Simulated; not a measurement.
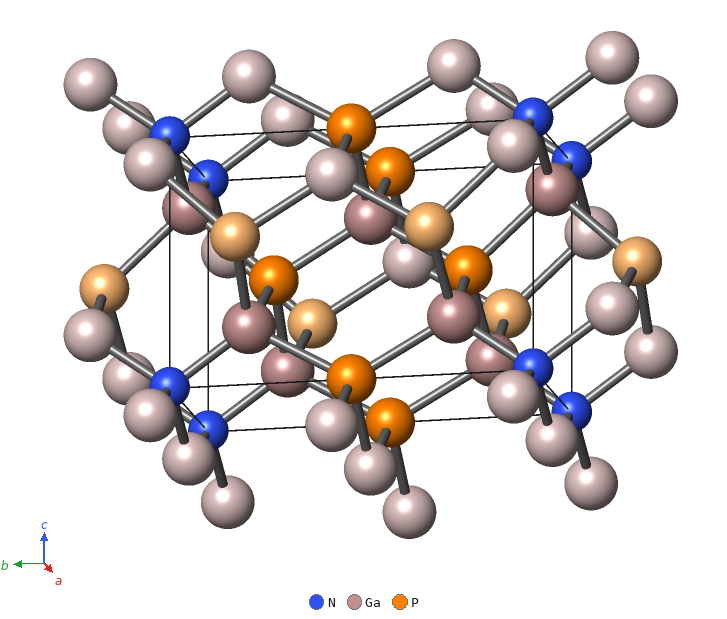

Ball-and-stick drawing of the structure, looking from a general direction. The conventional unit cell is drawn as a box. Atoms outside the box are added where they are bonded to one inside, in fainter colours.

Ga$_{4}$P$_{3}$N, space group Pmm2 (No. 25), a = 3.69 Å, b = 7.43 Å, c = 5.16 Å, α = 90.00°, β = 90.00°, γ = 90.00°.

Theory: difference of finished runs, DFT, r2SCAN, plane waves, PAW. Numerical settings: wavefunction cutoff 500 eV.

Question: What is the electronic character?

Answer: A semiconductor at this level, with a gap of 0.27 eV.

Origin of the cell: a structure type filled with these elements by a generator (whether the compound takes this form wasn't checked). Earlier steps of the study may have refined or changed the cell and positions. It was the input of a calculation with the program.
